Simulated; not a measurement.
# Ligand exchange: MgH(CH3) + CHF3S → MgH(SH) + C2H3F3

Species: MgH(CH3), singlet; CHF3S (trifluoromethanethiol) `FC(F)(F)S`, singlet; MgH(SH), singlet; C2H3F3 `CC(F)(F)F`, singlet. The partners trade CH3 for SH: Mg–CH3 and C–SH bonds give way to Mg–SH and C–CH3.

Shapes, held fixed at every level: PBE0-D4/def2-TZVP. Programs: an electronic-structure code. The zero-point and thermal change to 298 K, harmonic and unscaled (PBE0-D4/def2-TZVP), is +7.9 kJ/mol.

```tsv
level	kind	ΔH(298 K) (kJ/mol)	less CCSD(T)/def2-TZVPP
HF/def2-SVP	Hartree–Fock	-237.7	-42.9
r2SCAN-D4/def2-TZVPP	meta-GGA	-193.0	+1.8
BHLYP-D4/def2-TZVPP	global hybrid	-203.4	-8.6
PBE0-D4/def2-TZVPP	global hybrid	-191.9	+2.9
r2SCAN0-D4/def2-TZVPP	global hybrid	-200.6	-5.8
CCSD/def2-SVP	coupled cluster or CI	-212.5	-17.7
CCSD/def2-TZVPP	coupled cluster or CI	-199.4	-4.6
CCSD(T)/def2-TZVPP	coupled cluster or CI	-194.8	0.0
```

The highest level, CCSD(T)/def2-TZVPP, gives ΔH(298 K) = -194.8 kJ/mol; the levels span -237.7 to -191.9. The column of differences is taken from that level and isn't an error. No measured value is set beside it here. Correlated rows may include outer-core shells of Mg, which these sets cover unevenly.

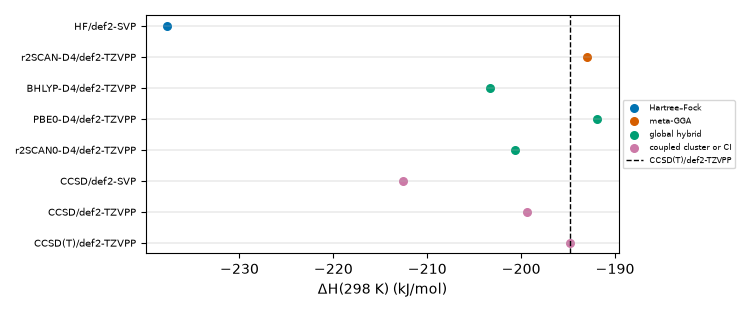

The values of the table, level by level.

Cost: 28 timed runs behind this (inputs of 4 to 8 atoms) took 0.3 to 60 s of wall time each (median 1.7 s), on 2 to 4 threads of Arm Neoverse V1 (where recorded). Some hosts were shared with other jobs. The program was a development build.
